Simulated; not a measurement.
## Energy of Ni along a strain of the cell

System: Ni (P6₃/mmc, 2 atoms in the cell).
Method: DFT, PBE, all-electron LAPW, scalar-relativistic, no spin polarisation.

The 6 runs differ only in the geometry, by a strain of the cell at fixed fractional positions. Against run 3, the strain is εxx = 0.99 η, εyy = 0.99 η and εzz = η.

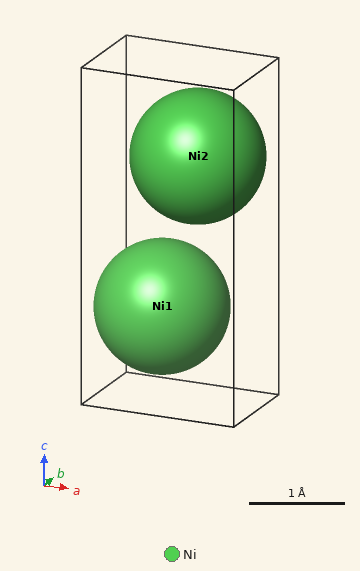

Figure 1. The structure of run 3 (spheres-only view of the cell of the calculation, seen slightly off an axis; atoms are numbered from 1 in the order of the input).

### Input of run 3
```yaml
crystal:
  lattice:
    - [2.1793269534, 0.0, 0.0]
    - [-1.0896634767, 1.8873525048, 0.0]
    - [0.0, 0.0, 3.5936395353]
  atoms:
    - { symbol: Ni, position: [0.3333333333, 0.6666666667, 0.25] }
    - { symbol: Ni, position: [0.6666666667, 0.3333333333, 0.75] }
kpoints:
  mp_grid: { grid: [17, 17, 10] }
scf:
  occupations: { method: fermi_dirac, width: 0.05 }
hamiltonian:
  xc: pbe
  pseudopotentials: { kind: all_electron, lapw: { basis_error: 0.001 } }
output:
  forces: true
  stress: true
  eigenvalues: true
  populations: true
```

Command:
```bash
dft run input.yaml --threads 1 --pin off --max-ram 2048MiB --backend cpu --events-out ev --progress --plain --runs-dir out
```

Lattice vectors (Å) and fractional positions of run 3:
```
   2.179327    0.000000    0.000000
  -1.089663    1.887353    0.000000
   0.000000    0.000000    3.593640
Ni  0.333333  0.666667  0.250000
Ni  0.666667  0.333333  0.750000
```

Run 5 differs from it as follows:
```diff
-    - [2.1793269534, 0.0, 0.0]
-    - [-1.0896634767, 1.8873525048, 0.0]
-    - [0.0, 0.0, 3.5936395353]
+    - [2.3379944695, 0.0, 0.0]
+    - [-1.1689972348, 2.0247626045, 0.0]
+    - [0.0, 0.0, 3.8571160617]
```

### Results, with one run withheld

| run | strain parameter η (%) | free energy per atom, from the lowest run given (meV) | pressure (GPa) |
| --- | --- | --- | --- |
| 1 | −8.5866 | 5396.98 | 618.79 |
| 2 | −4.1019 | 2849.58 | 347.27 |
| 3 | 0.0000 | 1414.97 | 195.44 |
| 4 | 3.7915 | 615.70 | 106.77 |
| 5 | 7.3255 | ? | ? |
| 6 | 10.6417 | 0.00 | 20.46 |

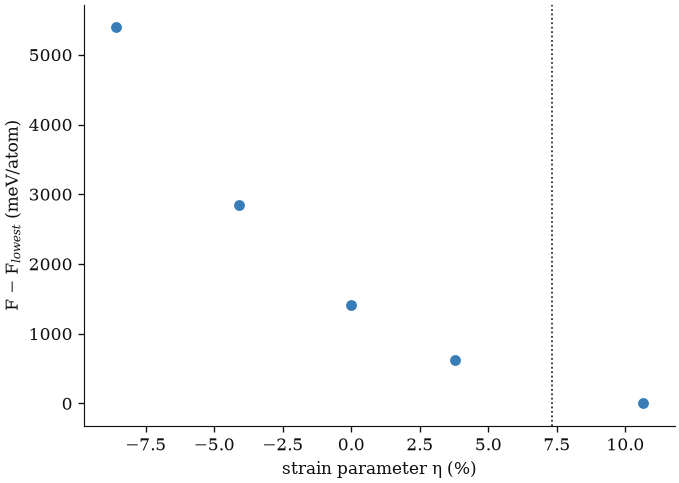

Figure 2. Free energy per atom of the runs given; the dotted line marks run 5.

Fit the runs given and predict run 5.

A cubic polynomial in the coordinate, fitted to the 5 runs given, misses them by at most 8.68 meV per atom. With x = η − 0.3489, it reads F = 1314.5 − 256.81 x + 17.802 x² − 0.51155 x³ (meV per atom). At run 5 it gives 215.61 meV per atom, and the run itself gives 193.14. The fit has no minimum inside this range. So low a polynomial doesn't follow these energies more closely.

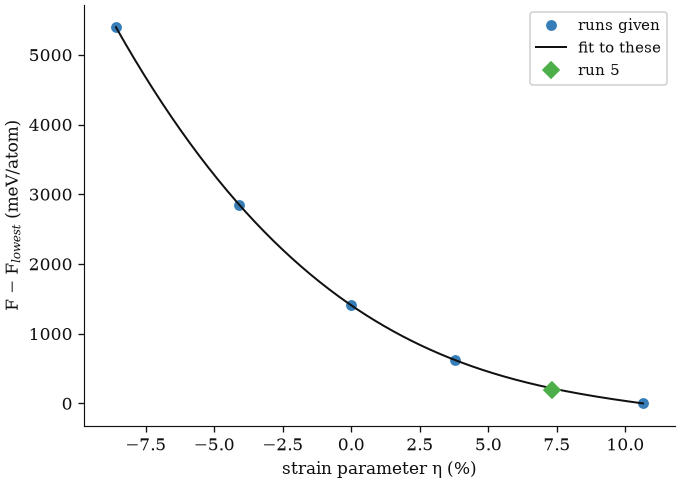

Figure 3. The fit and the withheld run.

### Output, shortened to warnings, some set-up lines, iterations and results (run 5)
```
Basis set: ecut = 359.12142081414777 eV, 287 PW (Γ), exchange–correlation at level 2
Symmetry: 24 space group operations
k-points: 198 of 2890
Initial density: superposition of atomic densities (chi_scale 0.1, normalization cell)
[...]
SCF iter   1: F=—  HF=-82765.096865 eV  |F-HF|=—  |Δ(HF+E_count)|=         —  Δρ=7.87e-3  dr2=7.90e-3  ethr=2.20e-5  ⟨swp⟩=3.4  Hψ=35005  notcnv=0
SCF iter   2: F=—  HF=-82765.095526 eV  |F-HF|=—  |Δ(HF+E_count)|=   1.34e-3  Δρ=5.94e-3  dr2=5.24e-3  ethr=2.19e-5  ⟨swp⟩=2.0  Hψ=12615  notcnv=0
SCF iter   3: F=—  HF=-82765.088805 eV  |F-HF|=—  |Δ(HF+E_count)|=   6.72e-3  Δρ=3.42e-3  dr2=1.41e-3  ethr=1.46e-5  ⟨swp⟩=2.0  Hψ=12605  notcnv=0
SCF iter   4: F=—  HF=-82765.087991 eV  |F-HF|=—  |Δ(HF+E_count)|=   8.14e-4  Δρ=1.16e-3  dr2=1.65e-4  ethr=3.91e-6  ⟨swp⟩=2.0  Hψ=12607  notcnv=0
SCF iter   5: F=—  HF=-82765.087961 eV  |F-HF|=—  |Δ(HF+E_count)|=         —  Δρ=2.79e-4  dr2=7.27e-6  ethr=2.02e-8  ⟨swp⟩=2.0  Hψ=21650  notcnv=0
SCF iter   6: F=—  HF=-82765.087964 eV  |F-HF|=—  |Δ(HF+E_count)|=   2.97e-6  Δρ=3.63e-5  dr2=1.00e-7  ethr=2.02e-8  ⟨swp⟩=2.0  Hψ=12607  notcnv=0
SCF iter   7: F=-82765.087964 eV  HF=-82765.087964 eV  |F-HF|=2.91e-10  |Δ(HF+E_count)|=   3.64e-8  Δρ=3.63e-6  dr2=8.35e-10  ethr=2.79e-10  ⟨swp⟩=2.8  Hψ=12777  notcnv=0
SCF 1 converged in 7 iterations: F = -82765.087964 eV  dr2 = 8.35e-10
SCF converged after 7 iterations
Free energy (F): -82765.087964 eV
Harris-Foulkes:  -82765.087964 eV  (|F-HF|=2.91e-10)
Internal energy: -82765.033265 eV  (E = F + TS)
E sigma→0 (E₀):  -82765.060615 eV
Entropy (-TS):   -0.054698 eV (-27.349 meV/atom)
Fermi energy:    22.556557 eV
--- Per-component energies (eV) ---
  E_band       = -419.868733
  E_kinetic    = 84108.364123
  E_xc         = -3465.234332
  E_electrostatic = -163408.163056  (all electrons and nuclei)
  E_smearing   = -0.054698  (= −TS)
  E_closure    = 0.000000  (closes the sum)
  E_atoms      = -82751.511807  (free atoms, spherical and without spin; not in F)
  Σ components = -82765.087964   (vs F -82765.087964, Δ=0.00e0)
  Basis errors (estimates in eV, not in F): energy 2.2e-4 per atom: plane waves 2.0e-4 (1.0e-4 summed), levels above the bands 9.2e-99, relativity 1.8e-8, radial functions 2.5e-5, core shells 1.5e-9; eigenvalues (radial functions only) 1.2e-6; not estimated: angular momenta, meshes, grids; target …
--- Forces (eV/Å), atoms counted from 1 ---
  atom   1  Ni     0.00000000    -0.00000000     0.00000000
  atom   2  Ni    -0.00000000     0.00000000    -0.00000000
  max |Σ_I F_I| component: 2.78e-17 eV/Å
--- Stress (GPa, compression-positive) ---
       53.315705      -0.000000      -0.000000
       -0.000000      53.315705      -0.000000
       -0.000000      -0.000000      53.389089
  P = ⅓ Tr σ = 53.3402 GPa (533.402 kbar)
--- Löwdin populations: 2 sites ---
  site symbol       q [e]
     0     Ni     27.7885
     1     Ni     27.7885
  spilling = 0.007553 (of n_electrons = 56.000000)
```

Notes: The run has no spin polarisation, so a magnetic state may lie lower.

Timing: 6 timed runs behind this (inputs of 2 atoms) took 25 to 28 s of wall time each (median 27 s), on one thread of Intel Xeon Platinum 8488C (Sapphire Rapids). The hosts were shared, so the times are rough. The program was a development build.
